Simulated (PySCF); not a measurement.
System: CH7N2SeSi2 (doublet).

Input

```
{"job": {"kind": "epr", "basis": "pcH-1"}, "charge": 0, "multiplicity": 2}
N      2.713820     0.269784     0.698562
C      3.038625    -0.437211    -0.133536
Se     0.310170    -0.898391    -2.083614
Si    -0.817253     0.486950    -0.826237
N     -0.014852     1.595574     0.207139
Si    -1.735258    -1.064166     0.742489
H      3.333743    -1.092867    -0.908856
H     -1.886527     1.241856    -1.467863
H     -0.053920     2.585184     0.032781
H      0.883079     1.342882     0.595836
H     -2.511765    -2.056189     0.008331
H     -0.656494    -1.685619     1.499608
H     -2.607756    -0.287300     1.617633
```

Command:

```sh
OMP_NUM_THREADS=1 python probes_run.py task.json out
```

Geometry: GFN2-xTB; at this geometry the atoms fall into two loosely joined parts.

The calculation used PySCF 2.14.0, density-fitted response routines, UKS B3LYP, def2-TZVP-core on Se, pcH-1 on C H N Si, non-relativistic, mean-field spin-orbit, GIAO.

Q: What can the converged electron density, electron localisation function and spin density tell about the bonding?

A: Si–Si (2.39 Å): ρ at the midpoint is about 0.58 e/Å³; the ELF peaks at about 1 between the atoms; localised, covalent bonding.
The unpaired spin (1 electron) lies mostly on Se3 (about 0.7), Si6 (about 0.1) and Si4 (about 0.1), in electrons by Hirshfeld's partition.

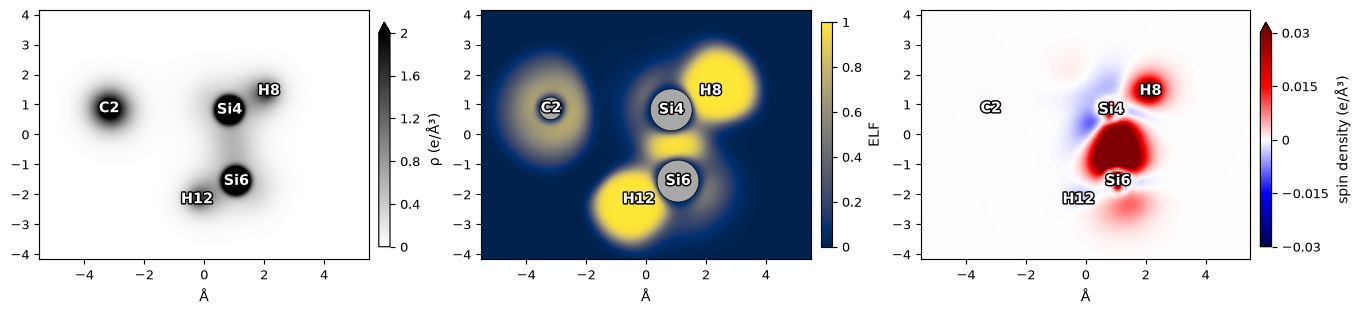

Computed electron density, electron localisation function and spin density on the plane of atoms Si6, Si4 and H8, in this order. Grey discs cover the atomic cores in the ELF map. 

Cost: the PySCF run behind this (13 atoms in its input) took 4.5 min (wall time) on one thread of Arm Neoverse N1, with a peak memory of 1.4 GiB. The host was shared with other jobs, which can slow a run.
